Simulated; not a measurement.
## Run report: CH3F3Si, frequency calculation

System: CH3F3Si, SMILES C[Si](F)(F)F.
Method: MP2/6-31G*, RHF.

The geometry was optimised with MP2/6-31G*. Figures and captions count atoms from 1; the log counts them from 0 in places.

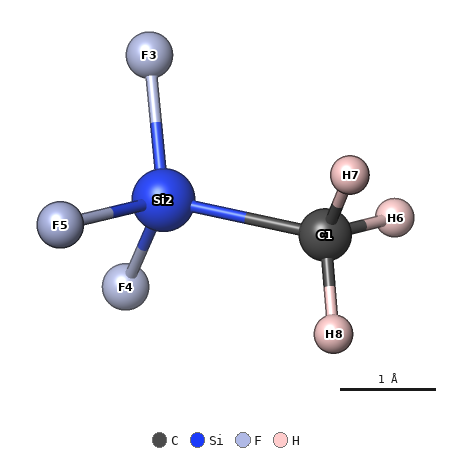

**Figure 1.** The input geometry (ball-and-stick view, seen at a tilt; atoms are numbered from 1 in the order of the input).

### Key numbers

| quantity | value |
| --- | --- |
| outcome | converged |
| total energy | −627.801993 hartree |
| SCF energy | −627.072792 hartree |
| MP2 energy | −627.801993 hartree |
| correlation energy | −0.729201 hartree |
| basis functions | 85 |
| largest force | 0.000 eV/Å |
| SCF solution under orbital rotations | stable |
| zero-point energy | 0.047789 hartree |
| wavenumbers, lowest and highest | 145 and 3222 cm⁻¹ |
| hardware | 1 thread of Intel Xeon (Sapphire Rapids), 64 GiB of memory available, shared host |
| wall time | 1.8 min |
| peak memory | 0.17 GiB |

### Input file
```yaml
crystal:
  periodic: [false, false, false]
  atoms:
    - symbol: C
      position_ang: [-0.809154, -0.183542, 0.526571]
    - symbol: Si
      position_ang: [0.708278, 0.142663, -0.460007]
    - symbol: F
      position_ang: [1.992088, -0.557732, 0.188118]
    - symbol: F
      position_ang: [0.567462, -0.410409, -1.954353]
    - symbol: F
      position_ang: [1.019124, 1.708664, -0.559017]
    - symbol: H
      position_ang: [-1.009670, -1.255692, 0.585389]
    - symbol: H
      position_ang: [-0.699008, 0.198399, 1.544000]
    - symbol: H
      position_ang: [-1.677120, 0.300650, 0.073399]
basis:
  gaussian:
    orbitals: "6-31G*"
correlation:
  method: mp2
phonons:
  temperatures: {t_min: 298.15, t_max: 298.15, t_step: 1}
```

Launched with:
```bash
dft run job.yaml --threads 1 --pin off --max-ram 3480MiB --events-out events.jsonl --progress --plain --runs-dir runs
```

### Log
```
Functional definition: HF
  name "HF"
  exchange = exact_x
  correlation = 0
these checks for a lower state are left out or cut short: cluster_reference
842 factors; integrals over basis functions are off by at most 4.2e-4 eV
mean field evaluation 1: about -17060.6017 eV, gradient 4.0e1 eV
mean field evaluation 2: about -17060.6517 eV, gradient 4.0e1 eV
mean field evaluation 4: about -17063.4978 eV, gradient 2.5e0 eV
mean field evaluation 8: about -17063.5199 eV, gradient 1.4e-1 eV
mean field -17063.51994721 eV, -627.0727919908 hartree, gradient 4.1e-6 eV, S^2 0.000000; 0 other end points of the search recorded, 0 dependent functions left out
9 core orbitals not correlated: weight in the atoms' cores, before any rotation towards them, 1.000 or more for the frozen orbitals, at most 0.000 for the correlated occupied ones
reference -17063.51994721 eV, -627.0727919908 hartree; 16, 16 occupied and 60, 60 virtual orbitals, 842 factors
second order -19.84258138 eV of doubles, -0.00000000 eV of singles
the calculation of the forces begins
these checks for a lower state are left out or cut short: starts, cluster_reference, orbital_swaps, neighbouring_geometries, increment
842 factors; integrals over basis functions are off by at most 4.2e-4 eV
mean field evaluation 16: about -17063.5191 eV, gradient 1.2e-1 eV
mean field -17063.51915014 eV, -627.0727626990 hartree, gradient 1.8e-6 eV, S^2 0.000000; 0 other end points of the search recorded, 0 dependent functions left out
[... from here on the field's lines of each further geometry are left out, up to the last ...]
9 core orbitals not correlated: weight in the atoms' cores, before any rotation towards them, 1.000 or more for the frozen orbitals, at most 0.000 for the correlated occupied ones
reference -17063.52021792 eV, -627.0728019393 hartree; 16, 16 occupied and 60, 60 virtual orbitals, 842 factors
second order -19.84228006 eV of doubles, -0.00000000 eV of singles
the calculation of the forces begins
these checks for a lower state are left out or cut short: starts, cluster_reference, orbital_swaps, neighbouring_geometries, increment
842 factors; integrals over basis functions are off by at most 4.2e-4 eV
mean field -17063.51961296 eV, -627.0727797073 hartree, gradient 1.2e-6 eV, S^2 0.000000; 0 other end points of the search recorded, 0 dependent functions left out
9 core orbitals not correlated: weight in the atoms' cores, before any rotation towards them, 1.000 or more for the frozen orbitals, at most 0.000 for the correlated occupied ones
reference -17063.51961296 eV, -627.0727797073 hartree; 16, 16 occupied and 60, 60 virtual orbitals, 842 factors
second order -19.84288572 eV of doubles, -0.00000000 eV of singles
the calculation of the forces begins
Total energy: -17083.36252859 eV, -627.8019934067 hartree
Atom 0 at    -0.809154    -0.183542     0.526571 Å, force    -0.000053    -0.000003     0.000050 eV/Å
Atom 1 at     0.708278     0.142663    -0.460007 Å, force     0.000203     0.000050    -0.000130 eV/Å
Atom 2 at     1.992088    -0.557732     0.188118 Å, force    -0.000071    -0.000008    -0.000051 eV/Å
Atom 3 at     0.567462    -0.410409    -1.954353 Å, force    -0.000005     0.000052     0.000069 eV/Å
Atom 4 at     1.019124     1.708664    -0.559017 Å, force    -0.000011    -0.000071     0.000036 eV/Å
Atom 5 at    -1.009670    -1.255692     0.585389 Å, force     0.000031    -0.000216     0.000027 eV/Å
Atom 6 at    -0.699008     0.198399     1.544000 Å, force     0.000049     0.000126     0.000152 eV/Å
Atom 7 at    -1.677120     0.300650     0.073399 Å, force    -0.000143     0.000071    -0.000153 eV/Å
Dipole moment:    -0.406915    -0.087476     0.264560 e Å
Vibrations: 144.54 215.31 215.32 327.92 327.93 383.57 705.32 841.69 841.70 917.43 1020.98 1020.99 1398.23 1524.38 1524.39 3124.33 3221.52 3221.54 cm⁻¹, zero-point energy 1.300413 eV
Checks for a lower state left out: cluster_reference
```

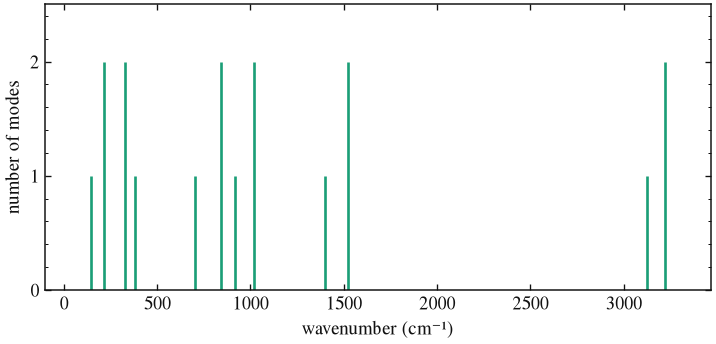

**Figure 2.** Harmonic vibrational wavenumbers from the force constants; neighbouring modes closer than 14 cm⁻¹ are counted in one stick. 18 modes from 145 to 3222 cm⁻¹, none imaginary.
